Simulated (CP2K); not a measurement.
# Nitrosomethane: N 1s absorption

The N K edge of one free molecule of nitrosomethane (CH₃NO), computed by linear-response time-dependent DFT in CP2K (PBE with 45 % exact exchange, aug-cc-pVTZ basis) at a relaxed geometry; the core level is corrected by the GW2X method. Each line is drawn as a Gaussian of 0.6 eV full width. The dashed line marks the ionisation threshold.

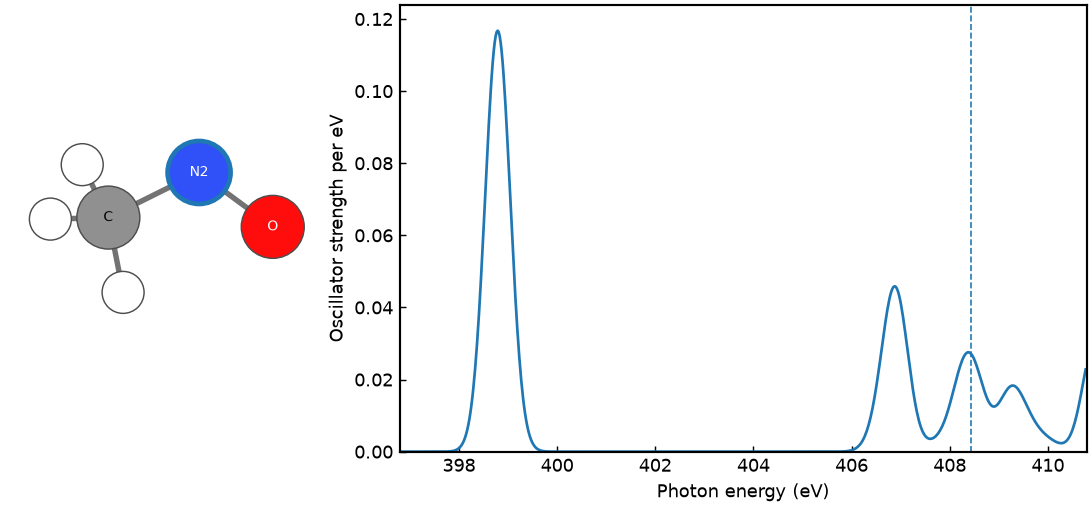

The first maximum lies at 398.8 eV, 9.6 eV below the threshold at 408.4 eV. Vibrations are left out, and the scale can be off by about 1 eV. Above the threshold the continuum is cut into single lines by the finite basis, so their positions mean little.

Cost of the run (CP2K, core-level spectrum, PBEh(45%), all-electron, CH3NO, 6 atoms, basis aug-cc-pVTZ): 42 s of wall time on 2 threads of Intel Xeon Platinum 8259CL at 2.50GHz (Skylake/Cascade Lake), shared host.
